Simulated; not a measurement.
# C2H7FGe: energies of removing a hydrogen, by script

The task is energies of removing a hydrogen, for C2H7FGe.

Computed with an electronic-structure code, driven from Python. Level of theory: r2SCAN0/6-31G*.

**1. Starting point**

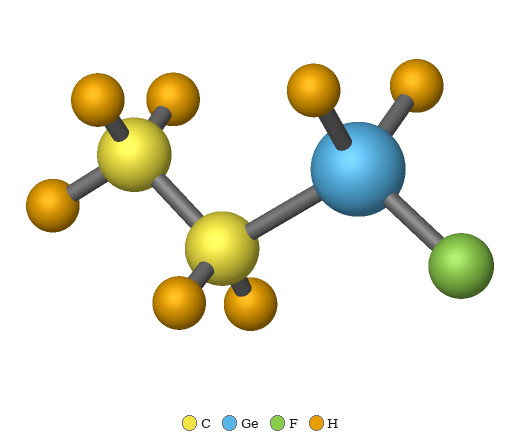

The structure that the script starts from, seen from a chosen angle (carbon yellow, germanium blue, fluorine green, hydrogen amber).

No structure file is read: the coordinates are typed or built in the script.

**2. Script**

Contents of bde.py:

```python
"""X-H bond energies of C2H7FGe without relaxation."""

import dft as az
from ase import Atoms


def total_energy(molecule, charge=0, unpaired=0):
    calc = molecule.calculation().basis(gaussian="6-31G*").functional("R2SCAN0")
    if charge:
        calc = calc.charge(charge)
    if unpaired:
        calc = calc.spin("collinear", total=unpaired)
    report = calc.run(threads=1, backend="cpu").report
    if report["published_state_doubts"]:
        print("  doubts:", report["published_state_doubts"])
    return report["free_energy_ev"]

def without(molecule, index):
    rest = az.Crystal.molecule()
    for i, site in enumerate(molecule.cartesian_sites):
        if i != index:
            rest = rest.atom(site.symbol, site.position_ang)
    return rest


def main() -> None:
    atoms = Atoms(["C", "C", "Ge", "F", "H", "H", "H", "H", "H", "H", "H"], positions=[
        [0.0999, 1.3772, -0.0235],
        [-0.7419, 0.1261, 0.1013],
        [0.4147, -1.4093, -0.0617],
        [-0.415, -2.8766, 0.1106],
        [0.5542, 1.4549, -1.0435],
        [-0.6368, 2.305, 0.0509],
        [0.8434, 1.4933, 0.7708],
        [-1.2043, 0.1191, 1.0841],
        [-1.5027, 0.0901, -0.6551],
        [1.1483, -1.3883, -1.4078],
        [1.5055, -1.3487, 1.0946],
    ])
    c2h7fge = az.Crystal.molecule_from_ase(atoms)

    whole = total_energy(c2h7fge, 0)
    hydrogen = total_energy(az.Crystal.molecule().atom("H", (0, 0, 0)), 0, 1)
    print(f"E(molecule) = {whole:.5f} eV, E(H) = {hydrogen:.5f} eV")
    for index in [6, 8, 10]:
        radical = total_energy(without(c2h7fge, index), 0, 1)
        print(f"H{index}: homolysis {23.060548 * (radical + hydrogen - whole):.1f} kcal/mol")
        anion = total_energy(without(c2h7fge, index), -1)
        print(f"H{index}: loss of a proton {23.060548 * (anion - whole):.1f} kcal/mol")


if __name__ == "__main__":
    main()
```

**3. Launch**

Started as:

```
python bde.py
```

What it wrote:

```text
E(molecule) = -61412.25455 eV, E(H) = -13.55743 eV
H6: homolysis 113.6 kcal/mol
H6: loss of a proton 432.7 kcal/mol
H8: homolysis 109.3 kcal/mol
H8: loss of a proton 417.7 kcal/mol
H10: homolysis 87.0 kcal/mol
H10: loss of a proton 395.1 kcal/mol
```

Wall time 66 s (1 thread of Arm Neoverse V2, shared host); peak memory 0.39 GiB.

**4. What the script built**

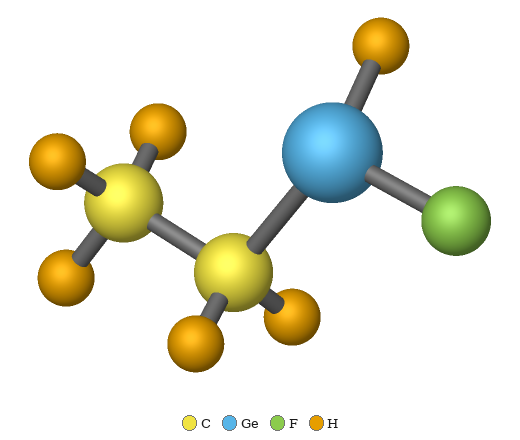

The system of run 8 as the script built it (10 atoms; carbon yellow, germanium blue, fluorine green, hydrogen amber).

**5. The runs side by side**

The 8 runs, in the order started:

```
run              system  unpaired or total moment  energy (eV)  <S²>  SCF cycles  CPU time (s)
  1             C2H7FGe                   not set  -61412.2545  0.00          17           6.9
  2                   H                         1     -13.5574  0.75           8          0.25
  3             C2H6FGe                         1  -61393.7719  0.75          21            12
  4  C2H6FGe, charge -1                   not set  -61393.4904  0.00          19             7
  5             C2H6FGe                         1  -61393.9586  0.76          21            13
  6  C2H6FGe, charge -1                   not set  -61394.1396  0.00          19             7
  7             C2H6FGe                         1  -61394.9243  0.75          21            13
  8  C2H6FGe, charge -1                   not set  -61395.1219  0.00          18           6.8
```

Totals carry meaning only in balanced differences at one level of theory.

**6. Outcome**

| quantity | value |
| --- | --- |
| weakest bond to hydrogen among those tried (homolysis) | H10 (counted from 0), 87.0 kcal/mol |
| easiest loss of a proton among those tried | H10, 395.1 kcal/mol |
| runs compared | 8 |

**Reading.** Atoms are numbered as in the script, from 0. The fragments aren't relaxed and zero-point energy is left out, so these aren't bond dissociation enthalpies. Losing a bare proton in the gas phase costs far more than homolysis, as charges must be parted. All 8 runs converged (8 to 21 cycles). Notes:
- The geometry is a force-field or estimated start, not a minimum of this method, and the basis set is short of its limit. All parts are taken at fixed geometry, without zero-point energy.
- Anions want diffuse functions, which this basis lacks.
